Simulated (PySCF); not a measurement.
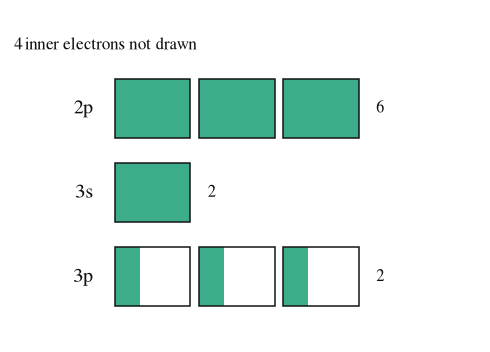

Fig. 1: The outer shells of the nominal configuration: a box for each of the 2l + 1 orbitals, shaded by the share of the shell that is filled, with the electron count at the right.

Atomic calculation for No⁸⁸⁺

No⁸⁸⁺, configuration 1s2 2s2 2p6 3s2 3p2, multiplicity 3. Computed at this level: unrestricted PBE, even-tempered 16s10p4d4f, non-relativistic, point nucleus (PySCF).

### Input
```python
from pyscf import gto, scf, dft, mp, cc
mol = gto.M(atom="No 0 0 0", charge=88, spin=2, symmetry="D2h",
            basis=gto.etbs([(0, 16, 35, 2.5), (1, 10, 45, 2.5), (2, 4, 170, 2.7), (3, 4, 250, 2.7)]))
mf = dft.UKS(mol, xc="PBE")
mf.irrep_nelec = {'Ag': (3, 3), 'B1u': (2, 1), 'B2u': (2, 1), 'B3u': (1, 1)}
mf.kernel()
```

The script is an equivalent of what the driver set up; the driver started from orbitals of its own, so the log can be shorter than this script's would be, and it computed the properties (radii, ⟨L²⟩, response) afterwards. It held the occupations shell by shell, which the script's counts by irreducible representation don't always enforce.

Hardware: 1 CPU thread, shared host.

### Output (extracts)
```
damping factor = 0
level_shift factor = 0
DIIS = <class 'pyscf.scf.diis.CDIIS'>
diis_start_cycle = 1
diis_space = 10
diis_damp = 0
SCF conv_tol = 1e-09
SCF conv_tol_grad = None
number electrons alpha = 8  beta = 6
XC functionals = PBE
    J. P. Perdew, K. Burke, and M. Ernzerhof.,  Phys. Rev. Lett. 77, 3865 (1996)
    J. P. Perdew, K. Burke, and M. Ernzerhof.,  Phys. Rev. Lett. 78, 1396 (1997)
    J. P. Perdew, K. Burke, and M. Ernzerhof.,  Phys. Rev. Lett. 77, 3865 (1996)
    J. P. Perdew, K. Burke, and M. Ernzerhof.,  Phys. Rev. Lett. 78, 1396 (1997)
cycle= 1 E= -21847.2529321154  delta_E= -0.011  |g|= 0.0209  |ddm|= 0.0209
cycle= 2 E= -21847.252933761  delta_E= -1.65e-06  |g|= 0.000496  |ddm|= 0.000361
cycle= 3 E= -21847.2529337622  delta_E= -1.16e-09  |g|= 1.36e-05  |ddm|= 9.58e-06
cycle= 4 E= -21847.2529337622  delta_E= -2.18e-11  |g|= 2.57e-07  |ddm|= 1.81e-07
converged SCF energy = -21847.2529337622  <S^2> = 2.0000782  2S+1 = 3.0000521
```

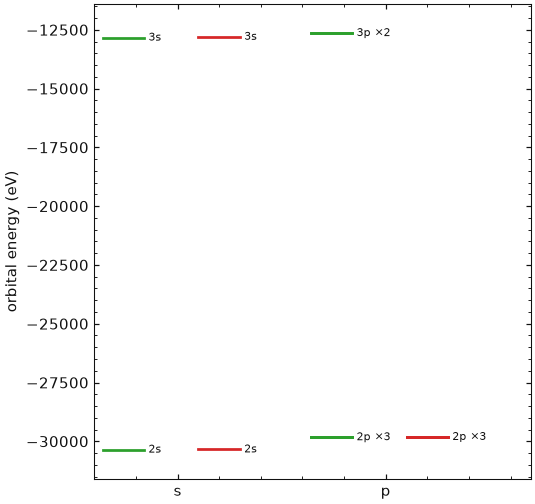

Fig. 2: Orbital energies of the mean field, from the top down to −30.35 keV, by angular momentum, α spin at the left of each column and β at the right; ×n counts the orbitals under one label. The highest filled orbital is 3p α at −12.64 keV, the lowest empty one p α at −12.64 keV.

### Summary

```tsv
quantity	value
outcome	converged
total energy	−21847.2529 hartree
kinetic energy	21846.3210 hartree
⟨S²⟩	2.000
⟨L²⟩	2.00
SCF iterations	4
```

### Remarks

Relativity is left out, which matters for an atom this heavy.
